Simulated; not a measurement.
# NaBe2TlSb2 (built on the sites of a database entry of NaBeSb): phonon inputs changed

Which inputs matter for the phonons of NaBe2TlSb2 (built on the sites of a database entry of NaBeSb), and which break the run?

Method: DFT PBEsol, scalar-relativistic, plane waves, PAW.

The structure was built from a prototype and need not be the compound's stable phase.

In doubt: the program warns that the response may not be converged on this k-mesh, which bears on the force constants and all frequencies.

## Step 1: Set-up

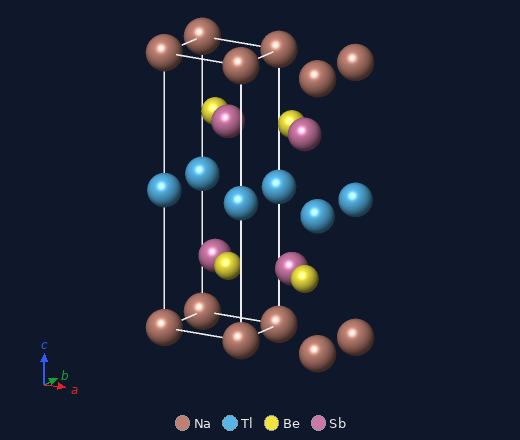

The starting structure, seen slightly off an axis (sodium pink, thallium blue, beryllium yellow, antimony pink). 2×1×1 cells are drawn. Some periodic images of atoms are drawn too.

## Step 2: Linear response at the zone centre

The cell comes from relaxations at this level that are not shown. The zone centre comes first: it holds the modes that light can see, as far as symmetry allows. The response to a homogeneous field gives the Born charges and the dielectric tensor.

input.yaml

```yaml
crystal:
  lattice:
    - [4.1294629587, 0.0, 0.0]
    - [-2.0647314794, 3.5762198262, 0.0]
    - [0.0, 0.0, 9.8349739899]
  atoms:
    - { symbol: Na, position: [0.0, 0.0, 0.0] }
    - { symbol: Tl, position: [0.0, 0.0, 0.5] }
    - { symbol: Be, position: [0.3333333333, 0.6666666667, 0.7635427428] }
    - { symbol: Be, position: [0.6666666667, 0.3333333333, 0.2364572572] }
    - { symbol: Sb, position: [0.3333333333, 0.6666666667, 0.2379637367] }
    - { symbol: Sb, position: [0.6666666667, 0.3333333333, 0.7620362633] }
kpoints:
  mp_grid: { grid: [9, 9, 4] }
hamiltonian:
  xc: pbesol
scf:
  occupations: { method: fixed }
output:
  eigenvalues: true
phonons:
  method: dfpt
  dielectric: true
  rigid_motions: translations
```

The run is started by

```bash
$ dft run input.yaml --threads 8 --pin off --max-ram 14336MiB --backend cpu --events-out ev --progress --plain --runs-dir out
```

Numbers of over 12 decimals in the logs are rounded to 6 here.

Log:

```text
Engine: dft, aarch64-unknown-linux-gnu
Pseudopotentials: kind: paw
Pseudopotential: Na, paw, valence charge 9, recommended cutoff 420 eV (normal), Na.paw
Pseudopotential: Tl, paw, valence charge 13, recommended cutoff 420 eV (normal), Tl.paw
Pseudopotential: Be, paw, valence charge 2, recommended cutoff 420 eV (normal), Be.paw
Pseudopotential: Sb, paw, valence charge 15, recommended cutoff 420 eV (normal), Sb.paw
Functional definition: PBEsol
  exchange = pbesol_x
  correlation = pbesol_c
Crystal: 6 atoms, lattice volume = 145.242 Å³
Basis set: ecut = 420 eV, 2817 PW (Γ), exchange–correlation on 60×60×144 points (8 copies of the dense FFT grid, shifted against one another)
Bands: 34, of which v1, the nominal top of the filled ones, is band 28 counted from 1 (27 counted from 0)
Symmetry: 12 space group operations
k-points: 95 of 324 (irreducible under 2 space group operations, time reversal used)
Non-local potential: Na, projectors of the file, l = 0: 3, l = 1: 2, l = 2: 1
Non-local potential: Tl, projectors of the file, l = 0: 2, l = 1: 2, l = 2: 2, l = 3: 1
Non-local potential: Be, projectors of the file, l = 0: 2, l = 1: 2, l = 2: 1
Non-local potential: Sb, projectors of the file, l = 0: 2, l = 1: 2, l = 2: 2, l = 3: 2
PAW form: soft (Blöchl's): semilocal exchange-correlation on the pseudo side does not see the compensation charge
PAW frozen core: Na, regenerated for the run's functional, and the local potential with it (the file was generated under x = pbe(κ = 0.804, μ = 0.219515), c = pbe(β = 0.066725))
PAW frozen core: Tl, regenerated for the run's functional, and the local potential with it (the file was generated under x = pbe(κ = 0.804, μ = 0.219515), c = pbe(β = 0.066725))
PAW frozen core: Be, regenerated for the run's functional, and the local potential with it (the file was generated under x = pbe(κ = 0.804, μ = 0.219515), c = pbe(β = 0.066725))
PAW frozen core: Sb, regenerated for the run's functional, and the local potential with it (the file was generated under x = pbe(κ = 0.804, μ = 0.219515), c = pbe(β = 0.066725))
PAW one-centre angular grid: Na, 110 points (default); XC on 64 Gauss nodes
PAW one-centre angular grid: Tl, 590 points (default); XC on 64 Gauss nodes
PAW one-centre angular grid: Be, 110 points (default); XC on 64 Gauss nodes
PAW one-centre angular grid: Sb, 590 points (default); XC on 64 Gauss nodes
Initial density: superposition of atomic densities (neutral atoms: chi_scale 0, normalization atom), corrected by the library's trained network
Initial wavefunctions: pseudopotential atomic-orbital guess
Functional: x = pbesol(κ = 0.804, μ = 0.123457), c = pbesol(β = 0.046)
SCF iter   1: F=—  HF=-25768.448574 eV  |F-HF|=—  |Δ(HF+E_count)|=         —  Δρ=3.20e-3  dr2=2.35e-2  ethr=1.77e-3  ⟨swp⟩=4.7  Hψ=11629  notcnv=0  defer=357
preconditioner: auto → Resta (q_TF=auto, 2.328 Å⁻¹)  ε∞=3.9  [insulator: Δε(μ)=0.433 eV  Ē_g=9.610 eV  n_scr=36 (ndim 8)  ℏωp=16.3 eV  f_vac=0.000  ε∞_Penn≈3.9]
SCF iter   2: F=—  HF=-25768.438403 eV  |F-HF|=—  |Δ(HF+E_count)|=   1.02e-2  Δρ=1.71e-3  dr2=5.23e-3  ethr=4.19e-5  ⟨swp⟩=2.5  Hψ=5852  notcnv=0  defer=378
SCF iter   3: F=—  HF=-25768.437372 eV  |F-HF|=—  |Δ(HF+E_count)|=   1.03e-3  Δρ=4.55e-4  dr2=5.82e-4  ethr=9.33e-6  ⟨swp⟩=3.4  Hψ=5457  notcnv=0  defer=378
SCF iter   4: F=—  HF=-25768.437279 eV  |F-HF|=—  |Δ(HF+E_count)|=   9.35e-5  Δρ=1.52e-4  dr2=4.92e-5  ethr=1.04e-6  ⟨swp⟩=2.5  Hψ=4712  notcnv=0  defer=373
SCF iter   5: F=—  HF=-25768.437287 eV  |F-HF|=—  |Δ(HF+E_count)|=   7.96e-6  Δρ=4.13e-5  dr2=3.25e-6  ethr=8.79e-8  ⟨swp⟩=2.0  Hψ=3954  notcnv=0  defer=191
SCF iter   6: F=—  HF=-25768.437287 eV  |F-HF|=—  |Δ(HF+E_count)|=   7.76e-7  Δρ=1.51e-5  dr2=4.66e-7  ethr=5.80e-9  ⟨swp⟩=2.0  Hψ=5668  notcnv=0  defer=139
SCF iter   7: F=—  HF=-25768.437287 eV  |F-HF|=—  |Δ(HF+E_count)|=   1.17e-7  Δρ=3.08e-6  dr2=1.37e-8  ethr=8.33e-10  ⟨swp⟩=3.0  Hψ=5799  notcnv=0  defer=139
SCF iter   8: F=—  HF=-25768.437287 eV  |F-HF|=—  |Δ(HF+E_count)|=   7.80e-9  Δρ=8.52e-7  dr2=7.44e-10  ethr=2.44e-11  ⟨swp⟩=2.0  Hψ=5752  notcnv=0  defer=139
SCF iter   9: F=-25768.437287 eV  HF=-25768.437287 eV  |F-HF|=4.37e-11  |Δ(HF+E_count)|=  1.31e-10  Δρ=2.08e-7  dr2=7.24e-11  ethr=1.00e-12  ⟨swp⟩=14.3  Hψ=22004  notcnv=0
SCF 1 converged in 9 iterations: F = -25768.437287 eV  dr2 = 7.24e-11
  greatest PAW one-centre occupation: 0.999 electrons in one spin orbital (limit 2), on the Na atom at site 0 (counted from 0), in its partial waves of l = 0
NSCF: frozen V_eff on 95 k-points
NSCF: frozen V_eff on 2 k-points
DFPT response loops at Γ: preconditioner auto → Resta (q_TF=auto, 2.328 Å⁻¹)  ε∞=11.6 (no band partly filled); β = 1.00, the filter's whole step (`scf.mixing.beta` (0.50) is not read by the response loops at its default; to damp them type it under 1.00, their step now; it binds the ground state too); Broyden in place of MSR1
── the response to a field inside a basis, on 14×14×6 k-points: an SCF that follows is theirs, and a resumed run solves both again ──
Bands: 29, of which v1, the nominal top of the filled ones, is band 28 counted from 1 (27 counted from 0)
k-points: 315 of 1176 (irreducible under 4 space group operations)
Initial density: handed on by an earlier stage of this run
Initial wavefunctions: pseudopotential atomic-orbital guess (no wavefunctions were taken with the density)
Eigensolver: Dense (315 Hₖ)
SCF iter   1: F=—  HF=-25768.414455 eV  |F-HF|=—  |Δ(HF+E_count)|=         —  Δρ=7.31e-5  dr2=3.49e-6  ethr=1.00e-1
preconditioner: auto → Resta (q_TF=auto, 2.328 Å⁻¹)  ε∞=5.1  [insulator: Δε(μ)=0.458 eV  Ē_g=8.055 eV  n_scr=36 (ndim 8)  ℏωp=16.3 eV  f_vac=0.000  ε∞_Penn≈5.1]
SCF iter   2: F=—  HF=-25768.414458 eV  |F-HF|=—  |Δ(HF+E_count)|=   2.93e-6  Δρ=4.16e-5  dr2=1.29e-6  ethr=6.24e-9
SCF iter   3: F=-25768.414459 eV  HF=-25768.414459 eV  |F-HF|=4.73e-11  |Δ(HF+E_count)|=   1.42e-6  Δρ=4.35e-6  dr2=3.56e-8  ethr=2.31e-9
SCF 1 converged in 3 iterations: F = -25768.414459 eV  dr2 = 3.56e-8
DFPT response loops at Γ: preconditioner auto → Resta (q_TF=auto, 2.328 Å⁻¹)  ε∞=11.4 (no band partly filled); β = 1.00, the filter's whole step (`scf.mixing.beta` (0.50) is not read by the response loops at its default; to damp them type it under 1.00, their step now; it binds the ground state too); Broyden in place of MSR1
WARN: field response: ε∞ stands inside a basis, on 14×14×6 points; the force constants stand on the 9×9×4 k-mesh, whose period is 11.30 times the interband length at k = (0.0000, 0.0000, -0.5000), direct gap 2.268 eV, under 14: take them and everything formed from them as unconverged, and compare with a denser kpoints.mp_grid
SCF converged after 9 iterations
Free energy (F): -25768.437287 eV
Harris-Foulkes:  -25768.437287 eV  (|F-HF|=4.37e-11)
Internal energy: -25768.437287 eV  (E = F + TS)
E sigma→0 (E₀):  -25768.437287 eV
Fermi energy:    6.679507 eV
--- Per-component energies (eV) ---
  E_band       = -613.495792
  E_kinetic    = 906.712609
  E_local      = -5858.104467  (includes V_loc(G=0)·N_el)
  E_nonlocal   = 1175.804417
  E_hartree    = 2447.220078
  E_xc         = -579.861433
  E_vxc        = -424.718515  (∫ρ·V_xc dr)
  E_paw        = -19386.600863  (= ΣΔE_a)
  E_vpaw       = -1307.629593  (= ΣTr[D̂ρ^β])
  E_aug_tail   = 0.000005  (compensation charges beyond the density's cutoff)
  E_ewald      = -4474.383369
  E_core_change = 0.775736  (= ΣΔE_core)
  E_smearing   = -0.000000  (= −TS)
  E_closure    = 0.000000  (closes the sum)
  Σ components = -25768.437287   (vs F -25768.437287, Δ=0.00e0)
--- Band table (eV; the first three rows and the last of 95) ---
  k-point 0: bands = [... 24 lower, 6.5781, 6.5781, 6.6473, 6.6473, 9.6959, 10.1178, 10.1178, 10.4105, ... 2 higher]
  k-point 1: bands = [... 24 lower, 6.5731, 6.5731, 6.6525, 6.6525, 9.4541, 10.1411, 10.1411, 10.2391, ... 2 higher]
  k-point 2: bands = [... 24 lower, 6.5687, 6.5866, 6.6571, 6.6571, 8.9248, 10.1429, 10.1675, 10.1675, ... 2 higher]
  k-point 94: bands = [... 24 lower, 4.0739, 4.1685, 4.9698, 6.0735, 8.0988, 8.5016, 10.0020, 10.0710, ... 2 higher]
--- Phonons (Γ-DFPT): 8 representative perturbations + reference, on 95 of 324 k-points (Σ response iterations 25) ---
  k mesh reduced under 2 symmetry operations, with k and −k counted as one. Each operation leaves every solved perturbation unchanged. A smaller set is not considered because the run solves the response to a homogeneous field
  ASR residual: 2.766e-4 → 0.000e0 eV/Å²; symmetrization residual: 7.378e-6 eV/Å²
  ASR residual per site (eV/Å²): 2.77e-4 4.57e-6 1.33e-4 1.33e-4 4.82e-5 4.82e-5
  Γ frequencies (cm⁻¹): 0.00 0.00 0.00 38.35 38.35 48.74 48.74 73.06 74.16 107.59 107.59 152.53 192.68 201.06 535.53 535.53 536.54 536.54
  ε∞ (high-frequency dielectric tensor):
       15.467878    -0.000000     0.000000
       -0.000000    15.467878    -0.000000
        0.000000    -0.000000    12.053743
  ε⁰ (static dielectric tensor: ions relaxed, cell fixed):
       22.717552     0.000000     0.000000
        0.000000    22.717552     0.000000
        0.000000     0.000000    19.715912
  ε⁰ − ε∞ (ionic part):
        7.249675     0.000000     0.000000
        0.000000     7.249675     0.000000
        0.000000     0.000000     7.662169
  softest optical mode at Γ: 38.35 cm⁻¹; the repairs (sum rule, projections) moved no ω² at Γ by more than (2.83 cm⁻¹)²
  Born effective charges Z* (e; rows j = field, columns β = displacement):
    site 0:
         1.05904    0.00000    0.00000
         0.00000    1.05904   -0.00000
         0.00000    0.00000    2.31352
    site 1:
         1.57134   -0.00000    0.00000
         0.00000    1.57134   -0.00000
         0.00000   -0.00000    1.87401
    site 2:
         1.53366   -0.00000    0.00000
        -0.00000    1.53366   -0.00000
         0.00000    0.00000   -0.16106
    site 3:
         1.53366   -0.00000    0.00000
        -0.00000    1.53366   -0.00000
         0.00000    0.00000   -0.16106
    site 4:
        -2.84885    0.00000   -0.00000
         0.00000   -2.84885    0.00000
        -0.00000    0.00000   -1.93270
    site 5:
        -2.84885    0.00000   -0.00000
         0.00000   -2.84885    0.00000
        -0.00000    0.00000   -1.93270
  Z* charge neutrality: 7.566e-3 e pre-enforcement
  solved inside a basis spanned on kpoints, on 14×14×6 k-points, its susceptibility summed on 20×20×8: ε∞ is read to err by 6.0e-2, Z* by 2.1e-2 e (field_mesh: kpoints solves on kpoints); Z* is corrected for what the basis lacks
  optical modes at Γ without the LO–TO term, one row a degenerate level:
      ω (cm⁻¹)  modes    IR ((D/Å)²/amu)
         38.35      2             0.8732
         48.74      2             0.0000
         73.06      1             0.0000
         74.16      1             1.5333
        107.59      2             3.3971
        152.53      1             5.4375
        192.68      1             0.3451
        201.06      1             0.0000
        535.53      2            28.7744
        536.54      2             0.0000
  optical modes at Γ + LO–TO along q̂ = [1.0000, 0.0000, 0.0000]:
      ω (cm⁻¹)  modes    IR ((D/Å)²/amu)
         38.35      1             0.4366
         42.58      1             0.2952
         48.74      2             0.0000
[...]
optical modes at Γ + LO–TO along q̂ = [0.0000, 1.0000, 0.0000]:
      ω (cm⁻¹)  modes    IR ((D/Å)²/amu)
[...]
536.54      2             0.0000
        548.22      1            14.5849
  optical modes at Γ + LO–TO along q̂ = [0.0000, 0.0000, 1.0000]:
      ω (cm⁻¹)  modes    IR ((D/Å)²/amu)
         38.35      2             0.8732
         48.74      2             0.0000
         73.06      1             0.0000
         82.58      1             0.7467
        107.59      2             3.3971
        173.22      1             5.2208
        194.89      1             1.3485
        201.06      1             0.0000
        535.53      2            28.7744
        536.54      2             0.0000
```

Elapsed: 2.3 min, on 8 threads of Arm Neoverse V2, shared host; peak memory 3.4 GiB.

Numbers from this step:

```yaml
gap_on_the_k_mesh: 0.4451 eV
volume_per_atom: 24.21 Å³
sum_rule_residual_before_enforcement: 2.77e-4 eV/Å²
miss_of_the_charge_sum_rule: 0.007566 e
estimated_error_of_the_dielectric_tensor: 0.05961
estimated_error_of_the_born_charges: 0.02118 e
point_group: -3m
highest_optical_mode_at_the_zone_centre_no_lo_to_term: 536.5 cm⁻¹
lowest_optical_zone_centre_mode: 38.35 cm⁻¹
mean_high_frequency_dielectric_constant: 14.33
largest_born_charge_third_of_the_trace: -2.543 e
mean_static_dielectric_constant: 21.72
top_of_the_zone_centre_spectrum_with_the_field: 548.2 cm⁻¹
```

Without the LO-TO term. Patterns of degenerate modes are one choice out of their space. The modes at Γ (shares of kinetic energy by element, %):

| mode | frequency (cm⁻¹) | symmetry | Na % | Tl % | Be % | Sb % |
| --- | --- | --- | --- | --- | --- | --- |
| 1 | 0.0 | acoustic | 5 | 42 | 4 | 50 |
| 2 | 0.0 | acoustic | 5 | 42 | 4 | 50 |
| 3 | 0.0 | acoustic | 5 | 42 | 4 | 50 |
| 4 | 38.4 | Eu | 5 | 58 | 3 | 35 |
| 5 | 38.4 | Eu | 5 | 58 | 3 | 35 |
| 6 | 48.7 | Eg | 0 | 0 | 7 | 93 |
| 7 | 48.7 | Eg | 0 | 0 | 7 | 93 |
| 8 | 73.1 | A1g | 0 | 0 | 3 | 97 |
| 9 | 74.2 | A2u | 0 | 56 | 1 | 43 |
| 10 | 107.6 | Eu | 91 | 0 | 0 | 9 |
| 11 | 107.6 | Eu | 91 | 0 | 0 | 9 |
| 12 | 152.5 | A2u | 92 | 2 | 2 | 4 |
| 13 | 192.7 | A2u | 3 | 0 | 94 | 3 |
| 14 | 201.1 | A1g | 0 | 0 | 97 | 3 |
| 15 | 535.5 | Eu | 0 | 0 | 93 | 7 |
| 16 | 535.5 | Eu | 0 | 0 | 93 | 7 |
| 17 | 536.5 | Eg | 0 | 0 | 93 | 7 |
| 18 | 536.5 | Eg | 0 | 0 | 93 | 7 |

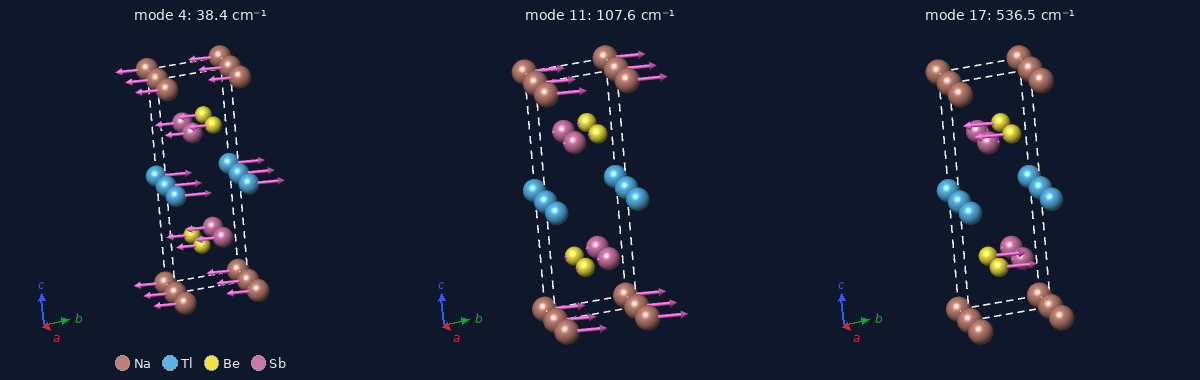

Displacement patterns of modes 4, 11 and 17 at Γ; arrows are exaggerated. 2×1×1 cells are drawn. Some periodic images of atoms are drawn too.

Before it was imposed, the acoustic sum rule was missed by 2.8e-4 eV/Å² and the charge sum rule by 0.0076 e. Small misses are needed for a sound result but don't prove that mesh and cutoff are converged. The lowest optical mode is real, 38.4 cm⁻¹.

The log warns of the k mesh: “the force constants stand on the 9×9×4 k-mesh, whose period is 11.30 times the interband length at k = (0.0000, 0.0000, -0.5000), direct gap 2.268 eV, under 14: take them and everything formed from them as unconverged”.

(Part 1 of 2 ends here.)

[Logs are printed without paths, hosts, clocks, repeated set-up lines and the standing remarks that a program may print on its own settings, such as how far it seeks lower states.]

[Hosts, paths, dates, database ids (printed as entryN), source tags and the programs' standing remarks are cut or masked in the printed files.]
